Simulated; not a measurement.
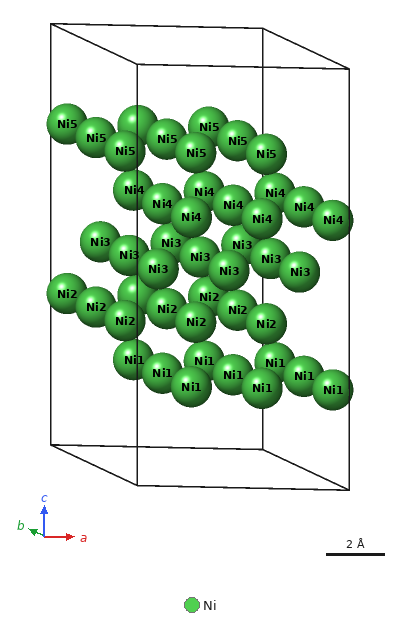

The structure (spheres-only view of the 3 × 3 repeat of the cell, with the vacuum cut short, seen slightly off an axis; atoms are numbered from 1 in the order of the input).

# What a change does: single-point calculation on Ni

System: Ni (slab, 5 atoms in the cell).
Method of the first run: DFT, PBE, all-electron PAW with datasets made for the crystal, scalar-relativistic, spin-polarised.

Text and figures count atoms from 1; the logs count them from 0 in places.

## The input, the first run
```yaml
crystal:
  lattice:
    - [2.4880369585, 0.0, 0.0]
    - [-1.2440184792, 2.1547032116, 0.0]
    - [0.0, 0.0, 24.1259]
  atoms:
    - { symbol: Ni, position: [0.8333333333, 0.1666666667, 0.3327548855], spin: 1.0 }
    - { symbol: Ni, position: [0.1666666667, 0.8333333333, 0.4158399345], spin: 1.0 }
    - { symbol: Ni, position: [0.5, 0.5, 0.5000001329], spin: 1.0 }
    - { symbol: Ni, position: [0.8333333333, 0.1666666667, 0.5841601053], spin: 1.0 }
    - { symbol: Ni, position: [0.1666666667, 0.8333333333, 0.6672449418], spin: 1.0 }
magnetization:
  spin_polarized: true
kpoints:
  mp_grid: { grid: [19, 19, 1] }
scf:
  occupations: { method: fermi_dirac, width: 0.05 }
hamiltonian:
  xc: pbe
  pseudopotentials: { kind: all_electron, datasets: crystal }
output:
  forces: true
  stress: true
  eigenvalues: true
efield:
  axis: 3
  amplitude: 0
  dipole_correction: true
```

Launched with:
```bash
dft run input.yaml --threads 3 --pin off --max-ram 9216MiB --backend cpu --events-out ev --progress --plain --runs-dir out
```

Hardware: 3 threads of Intel Xeon @ 2.90GHz (Ice Lake), 64 GiB of memory available, shared host.

## Output, shortened to warnings, some set-up lines, iterations and results (the first run)
```
Basis set: ecut = 320 eV, 1727 PW (Γ), exchange–correlation on 30×30×288 points (8 copies of the dense FFT grid, shifted against one another)
Symmetry: 6 space group operations
k-points: 40 of 361 (time reversal used)
Initial density: read from a saved state, or passed on in memory by an earlier SCF of this step, an earlier step, the calling program or the single point that the run made first
[...]
SCF iter   1: F=—  HF=-206913.253763 eV  |F-HF|=—  |Δ(HF+E_count)|=         —  Δρ=1.04e-2 (↑1.04e-2 ↓6.99e-3)  dr2=1.04e-1  dr2_m=5.55e-3  M=3.360 μB ∫|m|=3.847 μB  β_m=1.20  …
SCF iter   2: F=—  HF=-206913.101168 eV  |F-HF|=—  |Δ(HF+E_count)|=   1.53e-1  Δρ=1.62e-2 (↑1.07e-2 ↓1.62e-2)  dr2=6.21e-1  dr2_m=1.38e-2  M=3.536 μB ∫|m|=4.022 μB  β_m=0.31  …
SCF iter   3: F=—  HF=-206913.046693 eV  |F-HF|=—  |Δ(HF+E_count)|=   5.45e-2  Δρ=9.62e-3 (↑6.64e-3 ↓9.62e-3)  dr2=3.31e-1  dr2_m=6.13e-3  M=3.491 μB ∫|m|=3.984 μB  β_m=0.56  …
SCF iter   4: F=—  HF=-206913.037322 eV  |F-HF|=—  |Δ(HF+E_count)|=   9.37e-3  Δρ=6.16e-3 (↑3.32e-3 ↓6.16e-3)  dr2=3.57e-1  dr2_m=3.47e-3  M=3.475 μB ∫|m|=3.974 μB  β_m=0.52  …
SCF iter   5: F=—  HF=-206913.029550 eV  |F-HF|=—  |Δ(HF+E_count)|=   7.77e-3  Δρ=5.09e-3 (↑2.28e-3 ↓5.09e-3)  dr2=4.77e-2  dr2_m=1.03e-2  M=3.436 μB ∫|m|=3.934 μB  β_m=0.46  …
[... 13 lines ...]
SCF iter  19: F=—  HF=-206913.034330 eV  |F-HF|=—  |Δ(HF+E_count)|=   3.75e-8  Δρ=1.68e-5 (↑2.34e-6 ↓1.68e-5)  dr2=4.57e-7  dr2_m=9.81e-8  M=3.415 μB ∫|m|=3.912 μB  β_m=0.49  …
SCF iter  20: F=—  HF=-206913.034330 eV  |F-HF|=—  |Δ(HF+E_count)|=   3.92e-8  Δρ=1.83e-5 (↑3.04e-6 ↓1.83e-5)  dr2=7.58e-7  dr2_m=7.73e-8  M=3.415 μB ∫|m|=3.912 μB  β_m=0.30  …
SCF iter  21: F=—  HF=-206913.034330 eV  |F-HF|=—  |Δ(HF+E_count)|=   2.09e-8  Δρ=7.05e-6 (↑2.07e-6 ↓7.05e-6)  dr2=1.48e-7  dr2_m=8.59e-9  M=3.415 μB ∫|m|=3.912 μB  β_m=0.28  …
SCF iter  22: F=-206913.034330 eV  HF=-206913.034330 eV  |F-HF|=3.18e-8  |Δ(HF+E_count)|=   5.56e-9  Δρ=2.77e-6 (↑9.97e-7 ↓2.77e-6)  dr2=3.03e-8  dr2_m=1.86e-9  M=3.415 μB …
SCF 1 converged in 22 iterations: F = -206913.034332 eV  dr2 = 3.03e-8
  Residual-converged pass: ⟨swp⟩=2.0  Hψ=6209  notcnv=0  max |occ|·‖R‖ = 6.6e-6 eV (tolerance 6.7e-6 eV)  dr2=3.05e-8  dr2_m=1.85e-9  dr2_onsite=1.75e-8  max |Δocc| = 2.3e-11
SCF converged after 22 iterations
Magnetization: 3.4146 μB (46.7073 up, 43.2927 down)
Absolute magnetization: 3.9118 μB (∫|ρ↑−ρ↓|)
Spin contamination: -0.4402 ħ² per cell (⟨S²⟩ above its minimum at these occupations)
Per-site moments (μB) at R_I (Å): [(0.7301612898011697, 1.0172511978067662), (0.7295989058680816, 1.0172511978067662), (0.7014531900180299, 1.0259654724813312), (0.7295985461914778, 1.0172494788364825), (0.7301605551727205, 1.0172494788364825)]
Free energy (F): -206913.034332 eV
Harris-Foulkes:  -206913.034332 eV  (|F-HF|=3.18e-8)
Internal energy: -206912.960372 eV  (E = F + TS)
E sigma→0 (E₀):  -206912.997352 eV
Entropy (-TS):   -0.073960 eV (-14.792 meV/atom)
Past the cutoff: the bands carry plane waves up to 1.75 times it, of which those up to 1.5 times it add -0.000621 eV an atom, each by itself; the spheres take 0.000309 eV an atom off the energy for waves past 1.75 times it
By the cutoff:   a pressure is off by up to 0.006 GPa (1.2 times the spheres' own share and the shells' term, over an atom's volume, and 0.004 GPa: a bound that held against runs at twice the plane waves)
Past the cutoffs: a stress includes -0.0008 GPa for waves and charges beyond them, in addition to the slope of what the spheres take
In the spheres:  the bands' charges fall short by 1.0e-6 e at most (sound up to 1e-3)
Fermi energy:    4.829519 eV
Dipole field:    D = -0.000009 V/Å  (p = -0.000006 e·Å, saw-weighted, corrected)
Work function:   Φ+ = 5.0629 eV   Φ− = 5.0627 eV
Levels:          The Fermi level and band energies are counted from a zero that moves with the ramp; work functions are not
--- Per-component energies (eV) ---
  E_band       = -2614.834486
  E_kinetic    = 624.535811
  E_local      = -198651.697843  (includes V_loc(G=0)·N_el)
  E_nonlocal   = -4538.465866
  E_hartree    = 98977.224106
  E_xc         = -195.106566
  E_vxc        = -254.385032  (∫ρ·V_xc dr)
  E_paw        = -213360.168399  (= ΣΔE_a)
  E_vpaw       = -27629.950098  (= ΣTr[D̂ρ^β])
  E_efield     = 0.000000  (sawtooth field / dipole correction)
  E_vefield    = 0.000000  (∫n·V_field dr)
  E_ewald      = 80350.077970
  E_smearing   = -0.073960  (= −TS)
  E_closure    = 29880.640415  (closes the sum)
  Σ components = -206913.034332   (vs F -206913.034332, Δ=0.00e0)
  The terms above E_closure are by the made datasets' own strengths, without shells solved beside the bands.
--- Forces (eV/Å), atoms counted from 1 ---
  atom   1  Ni     0.00000000    -0.00000000    -0.00366339
  atom   2  Ni    -0.00000000    -0.00000000     0.00540345
[...]
```

The second run used a changed input.

## The two runs side by side

```csv
quantity,the first run,the second run
outcome,converged,converged
free energy per atom (eV),−41382.6069,−4635.9181
"energy per atom, smearing taken to zero (eV)",−41382.5995,−4635.9110
net moment of the cell (μB),3.41,3.56
absolute moment of the cell (μB),3.91,4.13
largest force (eV/Å),0.005,0.009
SCF iterations,22,20
irreducible k-points,40,40
plane waves at Γ,1727,15453
wall time (shared host),2.6 min,3.1 min
```

Which change of the input explains these differences?

The change (lines with − go, lines with + come):
```diff
-  pseudopotentials: { kind: all_electron, datasets: crystal }
+  pseudopotentials: { kind: nc }
```

The total energies belong to different models, so their difference says nothing on which is more stable or more accurate. The net moment of the cell goes from 3.41 to 3.56 μB. The SCF takes 20 iterations against 22. The plane waves at Γ go from 1727 to 15453. The two runs start from different initial densities, which also moves the count.

## Output, shortened to warnings, some set-up lines, iterations and results (the second run)
```
Basis set: ecut = 1400 eV, 15453 PW (Γ), exchange–correlation on 64×64×600 points (8 copies of the dense FFT grid, shifted against one another)
Symmetry: 6 space group operations
k-points: 40 of 361 (time reversal used)
Initial density: superposition of atomic densities (neutral atoms: chi_scale 0, normalization atom)
[...]
SCF iter   1: F=—  HF=-23180.591963 eV  |F-HF|=—  |Δ(HF+E_count)|=         —  Δρ=5.39e-2 (↑2.97e-2 ↓5.39e-2)  dr2=1.62e1  dr2_m=1.26e0  M=3.318 μB ∫|m|=3.535 μB  β_m=0.30  …
SCF iter   2: F=—  HF=-23180.076989 eV  |F-HF|=—  |Δ(HF+E_count)|=   5.15e-1  Δρ=3.91e-2 (↑2.10e-2 ↓3.91e-2)  dr2=1.09e1  dr2_m=5.95e-1  M=3.350 μB ∫|m|=3.623 μB  β_m=0.30  …
SCF iter   3: F=—  HF=-23179.799456 eV  |F-HF|=—  |Δ(HF+E_count)|=   2.78e-1  Δρ=2.27e-2 (↑2.27e-2 ↓2.18e-2)  dr2=2.71e0  dr2_m=2.08e-1  M=3.720 μB ∫|m|=4.049 μB  β_m=0.30  …
SCF iter   4: F=—  HF=-23179.603733 eV  |F-HF|=—  |Δ(HF+E_count)|=   1.96e-1  Δρ=1.37e-2 (↑1.06e-2 ↓1.37e-2)  dr2=1.25e0  dr2_m=1.10e-1  M=3.495 μB ∫|m|=3.869 μB  β_m=0.30  …
SCF iter   5: F=—  HF=-23179.569688 eV  |F-HF|=—  |Δ(HF+E_count)|=   3.40e-2  Δρ=7.63e-3 (↑7.63e-3 ↓7.30e-3)  dr2=1.15e-1  dr2_m=5.73e-2  M=3.540 μB ∫|m|=3.945 μB  β_m=1.00  …
[... 11 lines ...]
SCF iter  17: F=—  HF=-23179.590673 eV  |F-HF|=—  |Δ(HF+E_count)|=   1.13e-7  Δρ=2.48e-5 (↑1.76e-5 ↓2.48e-5)  dr2=1.57e-6  dr2_m=3.86e-7  M=3.562 μB ∫|m|=4.131 μB  β_m=0.99  …
SCF iter  18: F=—  HF=-23179.590673 eV  |F-HF|=—  |Δ(HF+E_count)|=   2.75e-7  Δρ=7.26e-6 (↑5.31e-6 ↓7.26e-6)  dr2=3.00e-8  dr2_m=3.53e-8  M=3.562 μB ∫|m|=4.131 μB  β_m=1.00  …
SCF iter  19: F=-23179.590673 eV  HF=-23179.590673 eV  |F-HF|=6.50e-9  |Δ(HF+E_count)|=   1.43e-8  Δρ=3.44e-6 (↑7.02e-7 ↓3.44e-6)  dr2=1.16e-8  dr2_m=3.30e-9  M=3.563 μB …
SCF iter  20: F=-23179.590673 eV  HF=-23179.590673 eV  |F-HF|=7.28e-12  |Δ(HF+E_count)|=   2.92e-9  Δρ=1.19e-6 (↑5.08e-7 ↓1.19e-6)  dr2=8.06e-10  dr2_m=4.68e-10  M=3.563 μB …
SCF 1 converged in 20 iterations: F = -23179.590673 eV  dr2 = 8.06e-10
SCF converged after 20 iterations
an eigenvalue changed by more than its tolerance at an iteration that met the thresholds in force, so the SCF went on 1 time: the last check found none over its tolerance
Magnetization: 3.5625 μB (46.7813 up, 43.2187 down)
Absolute magnetization: 4.1313 μB (∫|ρ↑−ρ↓|)
Spin contamination: 0.0601 ħ² per cell (⟨S²⟩ above its minimum at these occupations)
Per-site moments (μB) at R_I (Å): [(0.7716225612411819, 1.0172511978067662), (0.7631845208671258, 1.0172511978067662), (0.7305364013614549, 1.0259654724813312), (0.7631839078924135, 1.0172494788364825), (0.7716213372505949, 1.0172494788364825)]
Free energy (F): -23179.590673 eV
Harris-Foulkes:  -23179.590673 eV  (|F-HF|=7.28e-12)
Internal energy: -23179.519114 eV  (E = F + TS)
E sigma→0 (E₀):  -23179.554894 eV
Entropy (-TS):   -0.071560 eV (-14.312 meV/atom)
Fermi energy:    4.828486 eV
Dipole field:    D = -0.000014 V/Å  (p = -0.000010 e·Å, saw-weighted, corrected)
Work function:   Φ+ = 5.0611 eV   Φ− = 5.0608 eV
Levels:          The Fermi level and band energies are counted from a zero that moves with the ramp; work functions are not
--- Per-component energies (eV) ---
  E_band       = -2618.661353
  E_kinetic    = 11417.590357
  E_local      = -207998.149590  (includes V_loc(G=0)·N_el)
  E_nonlocal   = -5004.786738
  E_hartree    = 101023.935909
  E_xc         = -2968.187022
  E_vxc        = -3081.185579  (∫ρ·V_xc dr)
  E_efield     = 0.000000  (sawtooth field / dipole correction)
  E_vefield    = 0.000000  (∫n·V_field dr)
  E_ewald      = 80350.077970
  E_smearing   = -0.071560  (= −TS)
  E_closure    = -0.000000  (closes the sum)
  Σ components = -23179.590673   (vs F -23179.590673, Δ=0.00e0)
--- Forces (eV/Å), atoms counted from 1 ---
  atom   1  Ni     0.00000000    -0.00000000     0.00223849
  atom   2  Ni     0.00000000    -0.00000000    -0.00854746
  atom   3  Ni    -0.00000000    -0.00000000    -0.00002834
  atom   4  Ni    -0.00000000     0.00000000     0.00854478
  atom   5  Ni    -0.00000000     0.00000000    -0.00220268
  max |Σ_I F_I| component: 4.80e-6 eV/Å
--- Stress (GPa, compression-positive) ---
       -1.719787       0.000000      -0.000000
        0.000000      -1.719787       0.000000
       -0.000000       0.000000       0.020694
  P = ⅓ Tr σ = -1.1396 GPa (-11.396 kbar)
```
